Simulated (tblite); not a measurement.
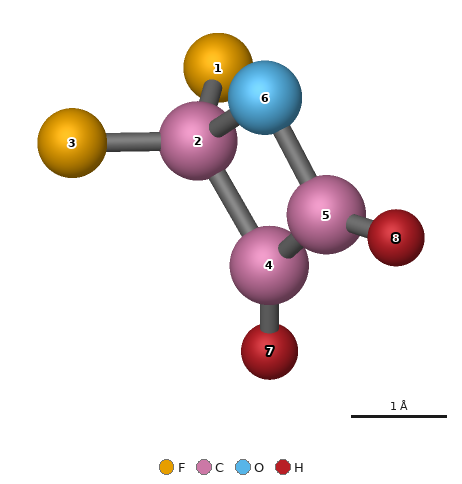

Figure 1. The structure as given in the input (ball-and-stick view, seen at a tilt; atoms are numbered from 1 in the order of the input).

# Energy and gradient calculation of C3H2F2O

C3H2F2O, multiplicity 3, computed with GFN2-xTB, U-SCC (tblite 0.8.0).

The geometry is that of the parent species in another charge or spin state. The geometry comes from this level: GFN2-xTB.

### The program's output
```
Energy: -564.67754098 eV
HOMO -7.8779 eV
LUMO -1.4529 eV, gap 6.4250 eV
|mu|: 2.8298 D, components -1.5695 1.1990 -2.0265
atom     charge      dE/dx        dE/dy        dE/dz   (Eh/bohr)
F 1     -0.2010   -0.0033442    0.0084589   -0.0023090
C 2      0.4736    0.0127811   -0.0101155    0.0114756
F 3     -0.2015   -0.0087340    0.0007961   -0.0025019
C 4     -0.0708   -0.1270212    0.0885905    0.1081111
C 5      0.0522    0.1379272   -0.0959572   -0.1256874
O 6     -0.2219   -0.0095064    0.0066878    0.0101056
H 7      0.0924   -0.0007536    0.0005593    0.0012293
H 8      0.0769   -0.0013489    0.0009801   -0.0004233
gradient norm 0.283744 Eh/bohr
```

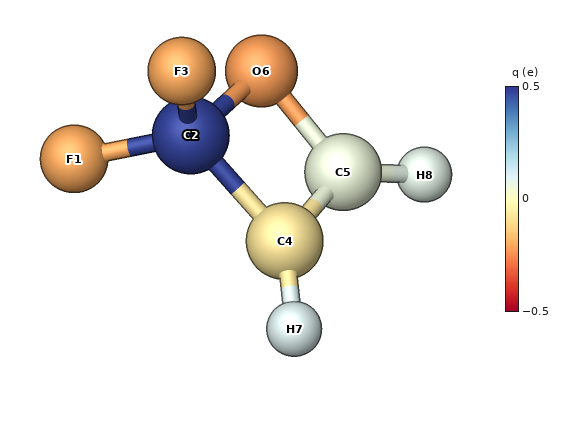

Figure 2. Mulliken charges, as the colour of each atom (ball-and-stick view, seen at a tilt; atoms are numbered from 1 in the order of the input). By element: F −0.20, C −0.07 to +0.47, O −0.22 and H +0.08 to +0.09 e.

This output came from the following input.

### Input (xtb_job.py)
```python
# GFN2-xTB energy and gradient
import json
import numpy as np
from tblite.interface import Calculator

symbols = ["F", "C", "F", "C", "C", "O", "H", "H"]
numbers = np.array([9, 6, 9, 6, 6, 8, 1, 1])
positions = np.array([  # bohr
    [1.172972, -3.385539, 0.941008],
    [1.180682, -0.879195, 0.646343],
    [3.551154, -0.108281, 1.049705],
    [-0.215410, 0.210043, -1.600409],
    [-1.746579, 1.264869, 0.099135],
    [-0.575327, 0.343061, 2.263760],
    [0.016138, 0.103557, -3.597528],
    [-3.383630, 2.451485, 0.197987],
])

calc = Calculator("GFN2-xTB", numbers, positions, charge=0, uhf=2)
calc.set("verbosity", 0)
calc.set("accuracy", 0.1)
calc.add("spin-polarization", 1.0)
wfn = calc.singlepoint()

print(f"Energy: {wfn.get('energy') * 27.211386:.8f} eV")
eps = np.atleast_2d(wfn.get("orbital-energies")) * 27.211386
occ = np.atleast_2d(wfn.get("orbital-occupations"))
filled = occ.sum(axis=0) if eps.shape[0] == 1 else occ[0]
homo = np.nonzero(filled > 0.5)[0].max()
print(f"HOMO {eps[0, homo]:.4f} eV")
if homo + 1 < eps.shape[1]:
    print(f"LUMO {eps[0, homo + 1]:.4f} eV, gap {eps[0, homo + 1] - eps[0, homo]:.4f} eV")
mu = wfn.get("dipole") * 2.541746
print(f"|mu|: {np.linalg.norm(mu):.4f} D, components " + " ".join(f"{c:.4f}" for c in mu))
q = wfn.get("charges")
g = wfn.get("gradient")
print("atom     charge      dE/dx        dE/dy        dE/dz   (Eh/bohr)")
for i, s in enumerate(symbols):
    print(f"{s:<2}{i + 1:<3} {q[i]:9.4f} {g[i, 0]:12.7f} {g[i, 1]:12.7f} {g[i, 2]:12.7f}")
print(f"gradient norm {np.linalg.norm(g):.6f} Eh/bohr")
out = {k: np.asarray(wfn.get(k)).tolist() for k in ("energy", "gradient", "charges", "dipole", "orbital-energies", "orbital-occupations")}
out.update(symbols=symbols, positions=(positions * 0.529177210903).tolist())
json.dump(out, open("results.json", "w"))
```

Run as:
```bash
python xtb_job.py
```

### Results in brief

```csv
quantity,value
outcome,converged
total energy,−20.751517 hartree
basis functions,26
largest force,10.790 eV/Å
dipole moment,2.83 D
hardware,"1 thread of Intel Xeon @ 2.50GHz (Skylake/Cascade Lake), 189 GiB of memory available, shared host"
peak memory,0.067 GiB
```

The tblite run behind this (8 atoms in its input) took 0.31 s of wall time on one thread of Intel Xeon at 2.5 GHz (Skylake/Cascade Lake). The machine was shared, so the time is rough.
